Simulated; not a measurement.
# Pulling apart: 3-atom Pb bridge, between Pb (111) faces with pyramids

When does the contact break, and what does it conduct before?

Main program and level: unnamed code; DFT PBE, plane waves, PAW; relaxation of a junction, electrodes held but for their tips, in the first sound run; inputs show where later runs differ.

## 1. The starting structure

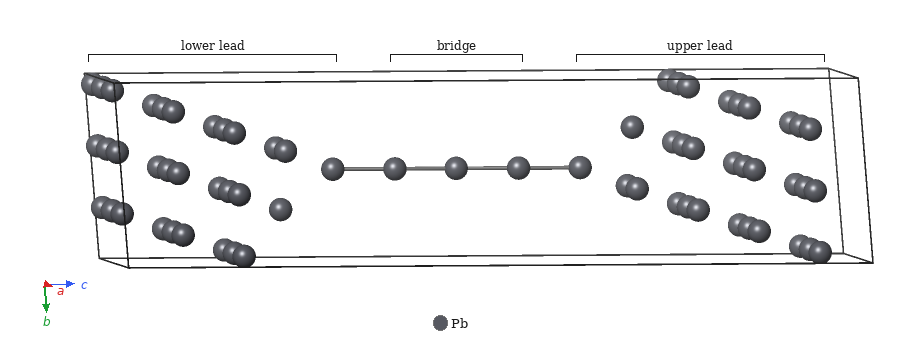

Start, viewed from the side, with the c axis across the page; lead dark grey.

The cell holds 65 atoms: 65 Pb. Its edges and angles: a = 10.670 Å, b = 10.670 Å, c = 38.534 Å, α = 90.0°, β = 90.0°, γ = 60.0°. Electrodes: Pb (111) 3x3 face with a four-atom pyramid; the apex atoms were set 12.804 Å apart. Regions: lower lead, 31 atoms (31 Pb); bridge, 3 atoms (3 Pb); upper lead, 31 atoms (31 Pb). The structure is stacked along c, and the current runs across the ab planes.

## 2. Relaxation of the scattering region, displacement 0 Å

The bridge and the electrodes' tips relax, while 54 atoms stay at the lead's spacing, so that the ends still repeat as a lead.

input.yaml

```yaml
crystal:
  lattice:
    - [10.6702413281, 0.0, 0.0]
    - [5.3351206641, 9.2407000546, 0.0]
    - [0.0, 0.0, 38.5343662204]
  atoms:
    - { symbol: Pb, position: [0.722222222, 0.722222222, 0.0] }
    - { symbol: Pb, position: [0.722222222, 0.055555556, 0.0] }
    - { symbol: Pb, position: [0.722222222, 0.388888889, 0.0] }
    - { symbol: Pb, position: [0.055555556, 0.722222222, 0.0] }
    - { symbol: Pb, position: [0.055555556, 0.055555556, 0.0] }
    - { symbol: Pb, position: [0.055555556, 0.388888889, 0.0] }
    - { symbol: Pb, position: [0.388888889, 0.722222222, 0.0] }
    - { symbol: Pb, position: [0.388888889, 0.055555556, 0.0] }
    - { symbol: Pb, position: [0.388888889, 0.388888889, 0.0] }
    - { symbol: Pb, position: [0.833333333, 0.833333333, 0.075363166] }
    - { symbol: Pb, position: [0.833333333, 0.166666667, 0.075363166] }
    - { symbol: Pb, position: [0.833333333, 0.5, 0.075363166] }
    - { symbol: Pb, position: [0.166666667, 0.833333333, 0.075363166] }
    - { symbol: Pb, position: [0.166666667, 0.166666667, 0.075363166] }
    - { symbol: Pb, position: [0.166666667, 0.5, 0.075363166] }
    - { symbol: Pb, position: [0.5, 0.833333333, 0.075363166] }
    - { symbol: Pb, position: [0.5, 0.166666667, 0.075363166] }
    - { symbol: Pb, position: [0.5, 0.5, 0.075363166] }
    - { symbol: Pb, position: [0.944444444, 0.944444444, 0.150726333] }
    - { symbol: Pb, position: [0.944444444, 0.277777778, 0.150726333] }
    - { symbol: Pb, position: [0.944444444, 0.611111111, 0.150726333] }
    - { symbol: Pb, position: [0.277777778, 0.944444444, 0.150726333] }
    - { symbol: Pb, position: [0.277777778, 0.277777778, 0.150726333] }
    - { symbol: Pb, position: [0.277777778, 0.611111111, 0.150726333] }
    - { symbol: Pb, position: [0.611111111, 0.944444444, 0.150726333] }
    - { symbol: Pb, position: [0.611111111, 0.277777778, 0.150726333] }
    - { symbol: Pb, position: [0.611111111, 0.611111111, 0.150726333] }
    - { symbol: Pb, position: [0.388888889, 0.388888889, 0.226089499] }
    - { symbol: Pb, position: [0.722222222, 0.388888889, 0.226089499] }
    - { symbol: Pb, position: [0.388888889, 0.722222222, 0.226089499] }
    - { symbol: Pb, position: [0.5, 0.5, 0.296177244] }
    - { symbol: Pb, position: [0.509371859, 0.5, 0.37924783] }
    - { symbol: Pb, position: [0.490628141, 0.5, 0.462318417] }
    - { symbol: Pb, position: [0.509371859, 0.5, 0.545389003] }
    - { symbol: Pb, position: [0.5, 0.5, 0.62845959] }
    - { symbol: Pb, position: [0.611111111, 0.611111111, 0.698547334] }
    - { symbol: Pb, position: [0.277777778, 0.611111111, 0.698547334] }
    - { symbol: Pb, position: [0.611111111, 0.277777778, 0.698547334] }
    - { symbol: Pb, position: [0.388888889, 0.388888889, 0.773910501] }
    - { symbol: Pb, position: [0.388888889, 0.722222222, 0.773910501] }
    - { symbol: Pb, position: [0.388888889, 0.055555556, 0.773910501] }
    - { symbol: Pb, position: [0.722222222, 0.388888889, 0.773910501] }
    - { symbol: Pb, position: [0.722222222, 0.722222222, 0.773910501] }
    - { symbol: Pb, position: [0.722222222, 0.055555556, 0.773910501] }
    - { symbol: Pb, position: [0.055555556, 0.388888889, 0.773910501] }
    - { symbol: Pb, position: [0.055555556, 0.722222222, 0.773910501] }
    - { symbol: Pb, position: [0.055555556, 0.055555556, 0.773910501] }
    - { symbol: Pb, position: [0.5, 0.5, 0.849273667] }
    - { symbol: Pb, position: [0.5, 0.833333333, 0.849273667] }
    - { symbol: Pb, position: [0.5, 0.166666667, 0.849273667] }
    - { symbol: Pb, position: [0.833333333, 0.5, 0.849273667] }
    - { symbol: Pb, position: [0.833333333, 0.833333333, 0.849273667] }
    - { symbol: Pb, position: [0.833333333, 0.166666667, 0.849273667] }
    - { symbol: Pb, position: [0.166666667, 0.5, 0.849273667] }
    - { symbol: Pb, position: [0.166666667, 0.833333333, 0.849273667] }
    - { symbol: Pb, position: [0.166666667, 0.166666667, 0.849273667] }
    - { symbol: Pb, position: [0.611111111, 0.611111111, 0.924636834] }
    - { symbol: Pb, position: [0.611111111, 0.944444444, 0.924636834] }
    - { symbol: Pb, position: [0.611111111, 0.277777778, 0.924636834] }
    - { symbol: Pb, position: [0.944444444, 0.611111111, 0.924636834] }
    - { symbol: Pb, position: [0.944444444, 0.944444444, 0.924636834] }
    - { symbol: Pb, position: [0.944444444, 0.277777778, 0.924636834] }
    - { symbol: Pb, position: [0.277777778, 0.611111111, 0.924636834] }
    - { symbol: Pb, position: [0.277777778, 0.944444444, 0.924636834] }
    - { symbol: Pb, position: [0.277777778, 0.277777778, 0.924636834] }
kpoints:
  mp_grid: { grid: [2, 2, 1] }
scf:
  occupations: { method: fermi_dirac, width: 0.1 }
hamiltonian:
  xc: pbe
relax:
  constraints:
    - { sites: [0, 1, 2, 3, 4, 5, 6, 7, 8, 9, 10, 11, 12, 13, 14, 15, 16, 17, 18, 19, 20, 21, 22, 23, 24, 25, 26, 38, 39, 40, 41, 42, 43, 44, 45, 46, 47, 48, 49, 50, 51, 52, 53, 54, 55, 56, 57, 58, 59, 60, 61, 62, 63, 64] }
  f_tol: 0.05
  max_steps: 45
```

Run with:

```sh
dft run input.yaml --threads 16 --pin off --max-ram 61440MiB --backend cuda --events-out ev --progress --plain --runs-dir out
```

Numbers of over 12 decimals in the logs are rounded to 6 here.

Log:

```text
Engine: dft, aarch64-unknown-linux-gnu
Pseudopotentials: kind: paw
Pseudopotential: Pb, paw, valence charge 14, recommended cutoff 420 eV (normal), Pb.paw
Functional definition: PBE
  parameter kappa = 0.804
  parameter beta = 0.066725
  exchange = pbe_x(kappa = kappa, mu = beta*pi^2/3)
  correlation = pbe_c(beta = beta)
[...]
Crystal: 65 atoms, lattice volume = 3799.508 Å³
Basis set: ecut = 420 eV, 74235 PW (Γ), exchange–correlation on 144×144×540 points (8 copies of the dense FFT grid, shifted against one another)
Bands: 546, of which v1, the nominal top of the filled ones, is band 455 counted from 1 (454 counted from 0)
Symmetry: 2 space group operations
Space group: C2 (ITA 5), of the structure as read, at distance tolerance 1.6e-4 Å
k-points: 3 of 4
Non-local potential: Pb, projectors of the file, l = 0: 2, l = 1: 2, l = 2: 2, l = 3: 2
PAW form: soft (Blöchl's): semilocal exchange-correlation on the pseudo side does not see the compensation charge
PAW one-centre angular grid: Pb, 590 points (default); XC on 64 Gauss nodes
Initial density: superposition of atomic densities (neutral atoms: chi_scale 0, normalization atom), corrected by the library's trained network
Initial wavefunctions: pseudopotential atomic-orbital guess
[...]
Functional: x = pbe(κ = 0.804, μ = 0.219515), c = pbe(β = 0.066725)
SCF iter   1: F=—  HF=-773906.259578 eV  |F-HF|=—  |Δ(HF+E_count)|=         —  Δρ=3.13e-3  dr2=3.20e1  ethr=1.77e-3  ⟨swp⟩=6.3  Hψ=6321  notcnv=0  defer=3
preconditioner: auto → LDOS  [metal: Δε(μ)=0.004 eV  Ē_g=15.450 eV  σ=0.100 eV  W_gap=0.01  n_scr=674 (ndim 8)  ℏωp=18.2 eV  f_vac=0.402  D(μ)=41.42/eV (n_scr^D=190)  β→1.0]
SCF iter   2: F=—  HF=-773905.702616 eV  |F-HF|=—  |Δ(HF+E_count)|=   5.57e-1  Δρ=8.42e-4  dr2=1.28e-1  ethr=1.77e-3  ⟨swp⟩=1.3  Hψ=1891  notcnv=0  defer=11
[...]
SCF iter   6: F=-773905.706882 eV  HF=-773905.706888 eV  |F-HF|=6.01e-6  |Δ(HF+E_count)|=   1.37e-5  Δρ=1.37e-5  dr2=1.16e-5  ethr=6.79e-9  ⟨swp⟩=3.0  Hψ=6228  notcnv=0
SCF 1 converged in 6 iterations: F = -773905.706882 eV  dr2 = 1.16e-5
  greatest PAW one-centre occupation: 0.979 electrons in one spin orbital (limit 2), on the Pb atom at site 33 (counted from 0), in its partial waves of l = 2
relax step   1: F+E_penalty+E_count = -773905.70688175 eV  Δ(F+E_penalty+E_count) = +0.000e0 eV  max|allowed force component| = 6.223e-1 eV/Å  Δτ_max = 0.0000 Å  (6 SCF iters, dr2 threshold 6.25e-5 eV, accepted)
[...]
preconditioner: auto → LDOS  [metal: Δε(μ)=0.024 eV  Ē_g=15.482 eV  σ=0.100 eV  W_gap=0.06  n_scr=674 (ndim 8)  ℏωp=18.2 eV  f_vac=0.405  D(μ)=45.51/eV (n_scr^D=228)  β→1.0]
[...]
SCF 2 converged in 5 iterations: F = -773906.088608 eV  dr2 = 1.14e-5
  greatest PAW one-centre occupation: 0.979 electrons in one spin orbital (limit 2), on the Pb atom at site 31 (counted from 0), in its partial waves of l = 2
relax step   2: F+E_penalty+E_count = -773906.08860837 eV  Δ(F+E_penalty+E_count) = -3.817e-1 eV  max|allowed force component| = 3.039e-1 eV/Å  Δτ_max = 0.1429 Å  (5 SCF iters, dr2 threshold 2.42e-5 eV, accepted)
[...]
SCF 3 converged in 6 iterations: F = -773906.144960 eV  dr2 = 3.24e-6
relax step   3: F+E_penalty+E_count = -773906.14495989 eV  Δ(F+E_penalty+E_count) = -5.635e-2 eV  max|allowed force component| = 2.676e-1 eV/Å  Δτ_max = 0.0681 Å  (6 SCF iters, dr2 threshold 5.77e-6 eV, accepted)
[...]
relax step   4: F+E_penalty+E_count = -773906.20135044 eV  Δ(F+E_penalty+E_count) = -5.639e-2 eV  max|allowed force component| = 2.711e-1 eV/Å  Δτ_max = 0.0787 Å  (5 SCF iters, dr2 threshold 1.71e-5 eV, accepted)
[...]
relax step   5: F+E_penalty+E_count = -773906.27557464 eV  Δ(F+E_penalty+E_count) = -7.422e-2 eV  max|allowed force component| = 3.218e-1 eV/Å  Δτ_max = 0.0749 Å  (5 SCF iters, dr2 threshold 5.70e-5 eV, accepted)
[...]
SCF 6 converged in 5 iterations: F = -773906.357936 eV  dr2 = 5.76e-6
relax step   6: F+E_penalty+E_count = -773906.35793610 eV  Δ(F+E_penalty+E_count) = -8.236e-2 eV  max|allowed force component| = 2.804e-1 eV/Å  Δτ_max = 0.0947 Å  (5 SCF iters, dr2 threshold 1.00e-4 eV, accepted)
[...]
SCF 7 converged in 5 iterations: F = -773906.432807 eV  dr2 = 1.59e-5
[...]
SCF 8 converged in 6 iterations: F = -773906.431281 eV  dr2 = 1.18e-6
[...]
SCF 9 converged in 7 iterations: F = -773906.450581 eV  dr2 = 2.61e-8
[...]
SCF 10 converged in 6 iterations: F = -773906.453437 eV  dr2 = 5.45e-8
[...]
SCF 11 converged in 6 iterations: F = -773906.459733 eV  dr2 = 5.83e-8
[...]
SCF 12 converged in 5 iterations: F = -773906.462991 eV  dr2 = 2.37e-6
[...]
SCF 13 converged in 5 iterations: F = -773906.466324 eV  dr2 = 3.05e-6
[...]
SCF 14 converged in 4 iterations: F = -773906.466326 eV  dr2 = 5.92e-9
[...]
SCF converged after 4 iterations
[...]
- { symbol: Pb, position: [0.055556, 0.722222, -1.9999999231532164e-10] }
    - { symbol: Pb, position: [0.055556, 0.055556, -1.9999999231532164e-10] }
    - { symbol: Pb, position: [0.055556, 0.388888889, -1.9999999231532164e-10] }
    - { symbol: Pb, position: [0.388889, 0.722222, -1.9999999231532164e-10] }
    - { symbol: Pb, position: [0.388889, 0.055555556, -1.9999999231532164e-10] }
    - { symbol: Pb, position: [0.388889, 0.388889, -1.9999999231532164e-10] }
    - { symbol: Pb, position: [0.833333, 0.833333333, 0.075363] }
    - { symbol: Pb, position: [0.833333333, 0.166667, 0.075363] }
    - { symbol: Pb, position: [0.833333, 0.5, 0.075363] }
    - { symbol: Pb, position: [0.166666667, 0.833333, 0.075363] }
    - { symbol: Pb, position: [0.166667, 0.166667, 0.075363] }
    - { symbol: Pb, position: [0.166666667, 0.500000, 0.075363] }
    - { symbol: Pb, position: [0.5, 0.833333333, 0.075363] }
    - { symbol: Pb, position: [0.500000, 0.166667, 0.075363] }
    - { symbol: Pb, position: [0.5, 0.5, 0.075363] }
    - { symbol: Pb, position: [0.9444444445, 0.944444, 0.150726] }
    - { symbol: Pb, position: [0.944444, 0.277777778, 0.150726] }
    - { symbol: Pb, position: [0.944444, 0.611111, 0.150726] }
    - { symbol: Pb, position: [0.277778, 0.944444, 0.150726] }
    - { symbol: Pb, position: [0.277778, 0.277777778, 0.150726] }
    - { symbol: Pb, position: [0.277778, 0.611111, 0.150726] }
    - { symbol: Pb, position: [0.611111, 0.944444, 0.150726] }
    - { symbol: Pb, position: [0.611111111, 0.277777778, 0.150726] }
    - { symbol: Pb, position: [0.611111, 0.611111, 0.150726] }
    - { symbol: Pb, position: [0.394099, 0.394317, 0.221443] }
    - { symbol: Pb, position: [0.712115, 0.394082, 0.221223] }
    - { symbol: Pb, position: [0.394132, 0.711864, 0.221382] }
    - { symbol: Pb, position: [0.502543, 0.499534, 0.285229] }
    - { symbol: Pb, position: [0.549833, 0.500147, 0.392291] }
    - { symbol: Pb, position: [0.468280, 0.500000, 0.462318] }
    - { symbol: Pb, position: [0.549980, 0.499853, 0.532346] }
    - { symbol: Pb, position: [0.502077, 0.500466, 0.639408] }
    - { symbol: Pb, position: [0.606197, 0.605918, 0.703414] }
    - { symbol: Pb, position: [0.288417, 0.605683, 0.703193] }
    - { symbol: Pb, position: [0.605997, 0.288136, 0.703255] }
    - { symbol: Pb, position: [0.388889, 0.388889, 0.7739105008] }
    - { symbol: Pb, position: [0.388889, 0.722222, 0.7739105008] }
    - { symbol: Pb, position: [0.388889, 0.055555556, 0.7739105008] }
    - { symbol: Pb, position: [0.722222222, 0.388889, 0.7739105008] }
    - { symbol: Pb, position: [0.722222, 0.722222, 0.7739105008] }
[...]
- { symbol: Pb, position: [0.166666667, 0.500000, 0.8492736673] }
    - { symbol: Pb, position: [0.166666667, 0.833333, 0.8492736673] }
    - { symbol: Pb, position: [0.166667, 0.166667, 0.8492736673] }
    - { symbol: Pb, position: [0.611111, 0.611111, 0.9246368338] }
    - { symbol: Pb, position: [0.611111, 0.944444, 0.9246368338] }
    - { symbol: Pb, position: [0.611111111, 0.277777778, 0.9246368338] }
    - { symbol: Pb, position: [0.944444, 0.611111, 0.9246368338] }
    - { symbol: Pb, position: [0.9444444445, 0.944444, 0.9246368338] }
    - { symbol: Pb, position: [0.944444, 0.277777778, 0.9246368338] }
    - { symbol: Pb, position: [0.277778, 0.611111, 0.9246368338] }
    - { symbol: Pb, position: [0.277778, 0.944444, 0.9246368338] }
    - { symbol: Pb, position: [0.277778, 0.277777778, 0.9246368338] }
```

The job ended after 18 s (1 × NVIDIA GB200 with 16 threads of Arm Neoverse V2, shared host; peak memory 2 GiB; 54 s of CPU time).

The steps of the relaxation:

```
step  energy less that of the first step (eV)  largest force component (eV/Å)
   1                                   0.0000                          0.6223
   2                                  -0.3817                          0.3039
   3                                  -0.4381                          0.2676
   4                                  -0.4945                          0.2711
   5                                  -0.5687                          0.3218
   6                                  -0.6511                          0.2804
   7                                  -0.7259                          0.1549
   8                                  -0.7244                          0.2393
   9                                  -0.7437                          0.0276
  10                                  -0.7466                          0.0354
  11                                  -0.7529                          0.0806
  12                                  -0.7561                          0.1015
  13                                  -0.7594                          0.0233
  14                                  -0.7594                          0.0233
```

Relaxation step 8 was tried and not accepted.

The run keeps the 2 symmetry operations that it works with, so distortions that break them were not tested.

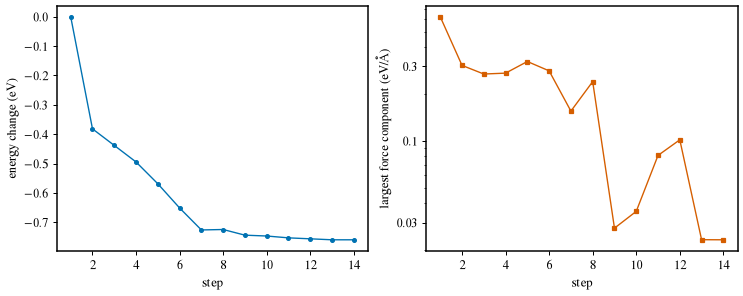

Energy and largest force along the relaxation.

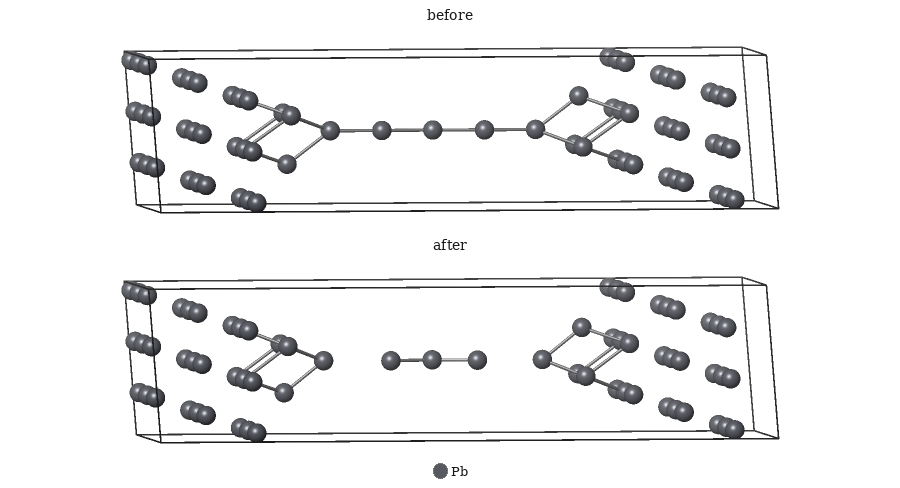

Before and after, at one scale.

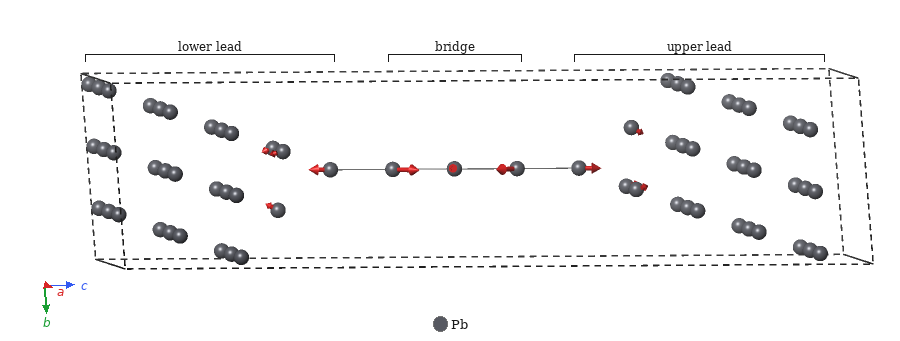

Displacements in the relaxation, exaggerated; the longest in the cell stands for 0.66 Å.

The atoms that moved most (Å):

```
atom      dx      dy      dz  length
Pb32   0.433   0.001   0.503   0.663
Pb34   0.433  -0.001  -0.503   0.663
Pb31   0.025  -0.004  -0.422   0.423
Pb35   0.025   0.004   0.422   0.423
Pb33  -0.238   0.000   0.000   0.238
Pb36  -0.080  -0.048   0.188   0.210
Pb29  -0.080   0.048  -0.188   0.210
Pb38   0.001   0.096   0.181   0.205
```

This step gave:

* energy at zero smearing: -773905.7543 eV

The largest force component on a free atom ends at 0.023 eV/Å, under the limit of 0.05. The apex atoms end 13.65 Å apart, and their nearest bridge atoms lie at 4.16 Å (Pb–Pb) and 4.16 Å (Pb–Pb).

[end of part 1 of 6]

[Logs are printed without paths, hosts, clocks, repeated set-up lines and the standing remarks that a program may print on its own settings, such as how far it seeks lower states.]

[Hosts, paths, dates, database ids (printed as entryN), source tags and the programs' standing remarks are cut or masked in the printed files.]
